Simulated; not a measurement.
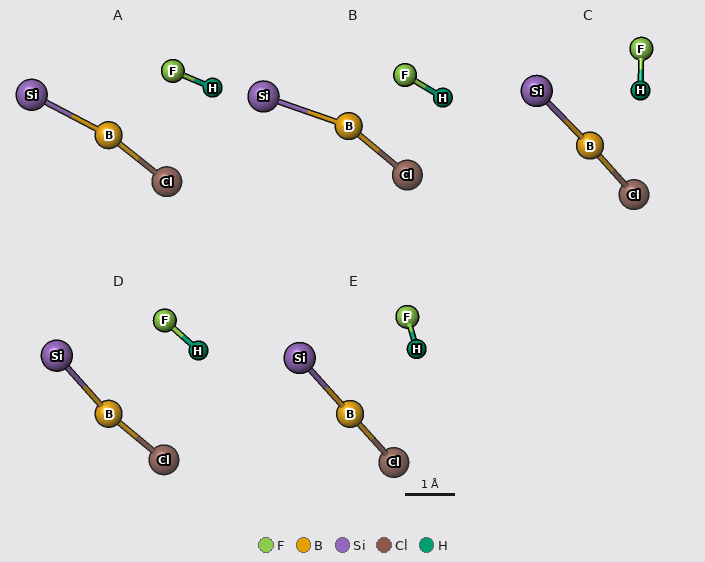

5 geometries from one relaxation of BSiHClF, in shuffled order. A ball-and-stick model, seen from a free direction.

Theory: RKS PBE0-D4/def2-TZVP. Set-up: force threshold 0.005 eV/Å; at most 200 steps.

Q: Order the frames from highest to lowest energy.

A: B, A, D, E, C. They are steps 0, 6, 10, 16, 25, at +0.349 eV, +0.253 eV, +0.136 eV, +0.020 eV relative to the last. The atom that moves furthest after the best rigid fit is the H atom (0.98 Å). By element the largest moves are H 0.98 Å, Si 0.88 Å, Cl 0.71 Å, F 0.55 Å, B 0.54 Å. Near-neighbour distances that change, for instance: B–F 1.933 → 2.676 Å, F–Si 3.076 → 2.377 Å, B–Cl 1.765 → 1.688 Å, B–Si 1.909 → 1.898 Å. Among the angles between lasting bonds that change: Si–B–Cl 155.3° → 176.8°. After 23 accepted moves (25 points after the start) the energy has fallen by 0.349 eV. Largest force component: 0.7 eV/Å at the start, 0.0049 eV/Å at the end. The line search rejected the trial steps at points 11, 20 of the run, counted from 0. The run took 2.1 min on 2 threads of Arm Neoverse N1, on a shared host.
